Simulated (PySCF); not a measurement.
# C7H7ClO: spin–spin coupling calculation

System: C7H7ClO (4-chloroanisole), SMILES COc1ccc(Cl)cc1.
Method: HSE06/6-31++G** indirect spin-spin coupling, non-relativistic, IEF-PCM water (PySCF 2.14.0).

The geometry comes from this level: GFN2-xTB. It belongs to a series of runs on one base structure; here: solvent water; HSE06/6-31++G**; aux def2-universal-jkfit; damp 0.2. Figures and captions count atoms from 1; the log counts them from 0 in places.

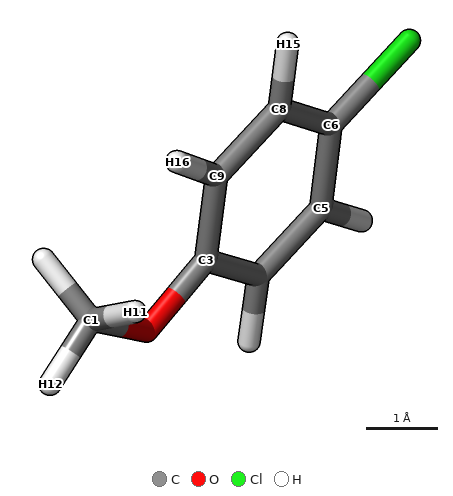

Fig. 1: The structure (stick view, seen at a tilt; atoms are numbered from 1 in the order of the input). Bond lengths as drawn: C–C 1.38 to 1.40 Å, C–Cl 1.73 Å, C–H 1.08 to 1.09 Å and C–O 1.36 to 1.41 Å.

### Input file
```
{"job": {"kind": "j", "xc": "HSE06", "basis": "6-31++G**", "solvent": "water", "scf": {"aux": "def2-universal-jkfit", "damp": 0.2}}, "charge": 0, "multiplicity": 1}
C      2.664323     0.447056    -0.385945
O      1.683097    -0.506156    -0.718134
C      0.410096    -0.307906    -0.285508
C     -0.515704    -1.290188    -0.645803
C     -1.835421    -1.188442    -0.262700
C     -2.246167    -0.096578     0.488662
Cl    -3.902772     0.038576     0.970824
C     -1.342044     0.882960     0.854761
C     -0.015336     0.779331     0.470821
H      2.790289     0.532093     0.698032
H      2.426625     1.430617    -0.803489
H      3.589903     0.082533    -0.828553
H     -0.172022    -2.128563    -1.230377
H     -2.545523    -1.950007    -0.543673
H     -1.668140     1.728586     1.439709
H      0.671199     1.555031     0.769963
```

The first line tells a small driver script what to run in PySCF; the rest is the geometry in Å.

Hardware: 1 CPU thread, shared host.

Launch command:
```bash
OMP_NUM_THREADS=1 python <driver script> task.json out
```

### What the program printed
```
damping 0.20 in the first 6 cycles
final grid: 139016 points
cycle   1  E = -805.8135603223  dE =  1.549e+00  |g| = 5.058e-01  |ddm| = 1.466e+01
cycle   2  E = -805.8285745053  dE = -1.501e-02  |g| = 4.556e-01  |ddm| = 3.885e+00
cycle   3  E = -805.8246060203  dE =  3.968e-03  |g| = 4.859e-01  |ddm| = 4.147e+00
cycle   4  E = -805.8024154896  dE =  2.219e-02  |g| = 5.821e-01  |ddm| = 2.817e+00
cycle   5  E = -805.7763505708  dE =  2.606e-02  |g| = 6.855e-01  |ddm| = 3.248e+00
cycle   6  E = -805.4450357907  dE =  3.313e-01  |g| = 1.398e+00  |ddm| = 6.526e+00
cycle   7  E = -804.7327118899  dE =  7.123e-01  |g| = 2.283e+00  |ddm| = 1.062e+01
cycle   8  E = -805.8583829824  dE = -1.126e+00  |g| = 2.350e-01  |ddm| = 6.650e+00
cycle   9  E = -805.8558591529  dE =  2.524e-03  |g| = 2.289e-01  |ddm| = 1.360e+00
cycle  10  E = -805.8701226611  dE = -1.426e-02  |g| = 2.049e-02  |ddm| = 1.128e+00
cycle  11  E = -805.8702100614  dE = -8.740e-05  |g| = 7.258e-03  |ddm| = 1.085e-01
cycle  12  E = -805.8702225510  dE = -1.249e-05  |g| = 1.725e-03  |ddm| = 3.264e-02
cycle  13  E = -805.8702231760  dE = -6.250e-07  |g| = 6.062e-04  |ddm| = 1.446e-02
cycle  14  E = -805.8702232666  dE = -9.060e-08  |g| = 1.719e-04  |ddm| = 2.386e-03
cycle  15  E = -805.8702232738  dE = -7.206e-09  |g| = 5.089e-05  |ddm| = 7.481e-04
cycle  16  E = -805.8702232745  dE = -6.946e-10  |g| = 1.202e-05  |ddm| = 5.879e-04
converged SCF energy = -805.8702232745

Indirect spin-spin couplings (Hz)
  i      j    bonds     total        FC       PSO       DSO        SD
  0 C    9 H    1    153.951   153.005     0.160     0.786         -
  0 C   10 H    1    154.012   153.067     0.160     0.785         -
  0 C   11 H    1    159.647   158.742     0.176     0.729         -
  0 C   12 H    4     -0.294    -0.177     0.211    -0.328         -
  0 C   15 H    4      0.558     0.428    -0.238     0.368         -
  1 O    9 H    2     -1.275    -0.812    -0.577     0.114         -
  1 O   10 H    2     -1.286    -0.824    -0.576     0.115         -
  1 O   11 H    2    -10.692   -10.131    -0.615     0.054         -
  1 O   12 H    3     -1.742    -1.844     0.207    -0.106         -
  1 O   13 H    4     -0.945    -0.958    -0.139     0.152         -
  1 O   14 H    4     -0.222    -0.276    -0.120     0.173         -
  1 O   15 H    3     -0.819    -1.020     0.179     0.021         -
  2 C    9 H    3      0.908     1.056    -0.171     0.023         -
  2 C   10 H    3      0.868     1.017    -0.168     0.019         -
  2 C   11 H    3      9.168     9.475     0.234    -0.541         -
  2 C   12 H    2     -5.489    -4.423    -0.947    -0.119         -
  2 C   13 H    3      7.817     8.003     0.194    -0.380         -
  2 C   14 H    3      7.354     7.529     0.200    -0.376         -
  2 C   15 H    2     -4.663    -3.621    -0.915    -0.127         -
  3 C    9 H    4     -0.166    -0.079     0.171    -0.259         -
  3 C   10 H    4     -0.165    -0.078     0.172    -0.260         -
  3 C   11 H    4     -0.391    -0.293     0.208    -0.306         -
  3 C   12 H    1    167.222   166.087     0.113     1.022         -
  3 C   13 H    2     -3.074    -1.911    -0.898    -0.265         -
  3 C   14 H    4     -2.427    -2.271     0.249    -0.405         -
  3 C   15 H    3      4.510     4.699     0.281    -0.471         -
  4 C    9 H    5     -0.301    -0.228     0.120    -0.194         -
  4 C   10 H    5     -0.301    -0.227     0.120    -0.194         -
  4 C   12 H    2     -2.884    -1.695    -0.915    -0.275         -
  4 C   13 H    1    169.701   168.641     0.037     1.023         -
  4 C   14 H    3      4.809     5.028     0.254    -0.473         -
  4 C   15 H    4     -2.024    -1.856     0.232    -0.400         -
  5 C    9 H    6      0.496     0.528     0.081    -0.113         -
  5 C   10 H    6      0.495     0.527     0.081    -0.113         -
  5 C   12 H    3      9.304     9.440     0.259    -0.395         -
  5 C   13 H    2     -6.130    -5.227    -0.775    -0.128         -
  5 C   14 H    2     -6.482    -5.520    -0.831    -0.131         -
  5 C   15 H    3      8.666     8.793     0.254    -0.380         -
  7 C    9 H    5     -0.290    -0.278     0.066    -0.078         -
  7 C   10 H    5     -0.292    -0.280     0.066    -0.078         -
  7 C   12 H    4     -2.078    -1.928     0.258    -0.408         -
  7 C   13 H    3      4.523     4.742     0.255    -0.474         -
  7 C   14 H    1    170.633   169.570     0.035     1.028         -
  7 C   15 H    2     -3.673    -2.537    -0.923    -0.213         -
  8 C    9 H    4      0.641     0.600    -0.215     0.256         -
  8 C   10 H    4      0.631     0.591    -0.213     0.253         -
  8 C   11 H    4      0.197     0.374     0.157    -0.334         -
  8 C   12 H    3      3.798     3.985     0.290    -0.476         -
  8 C   13 H    4     -2.245    -2.085     0.242    -0.402         -
  8 C   14 H    2     -2.540    -1.446    -0.852    -0.242         -
  8 C   15 H    1    165.156   163.914     0.178     1.065         -
  9 H   10 H    2    -12.262   -11.711     1.838    -2.388         -
  9 H   11 H    2    -15.044   -14.383     1.893    -2.554         -
  9 H   12 H    5     -0.432    -0.090     0.810    -1.153         -
  9 H   13 H    6     -0.279     0.017     0.653    -0.948         -
  9 H   15 H    5      0.223    -0.492    -1.463     2.177         -
 10 H   11 H    2    -15.042   -14.382     1.894    -2.553         -
 10 H   12 H    5     -0.433    -0.090     0.812    -1.155         -
 10 H   13 H    6     -0.279     0.016     0.653    -0.949         -
 10 H   15 H    5      0.225    -0.483    -1.447     2.155         -
 11 H   13 H    6     -0.206     0.070     0.656    -0.932         -
 11 H   14 H    6     -0.170     0.116     0.711    -0.997         -
 11 H   15 H    5     -0.552    -0.197     0.805    -1.160         -
 12 H   13 H    3      9.132     9.221     0.128    -0.216         -
 12 H   15 H    4      2.087     2.739     1.301    -1.953         -
 13 H   14 H    4      1.643     2.334     1.260    -1.951         -
 14 H   15 H    3      9.190     9.205    -0.004    -0.010         -
```

### Key numbers

| quantity | value |
| --- | --- |
| outcome | converged |
| total energy | −805.870223 hartree |
| HOMO | −6.08 eV |
| LUMO | −0.87 eV |
| dipole moment | 3.55 D |
| wall time | 53 s |
| peak memory | 1.2 GiB |

### Notes

Settings chosen away from the usual ones: solvent water; HSE06/6-31++G**; aux def2-universal-jkfit; damp 0.2.

Hardware used: one thread of Arm Neoverse V2. The machine was shared with other jobs.
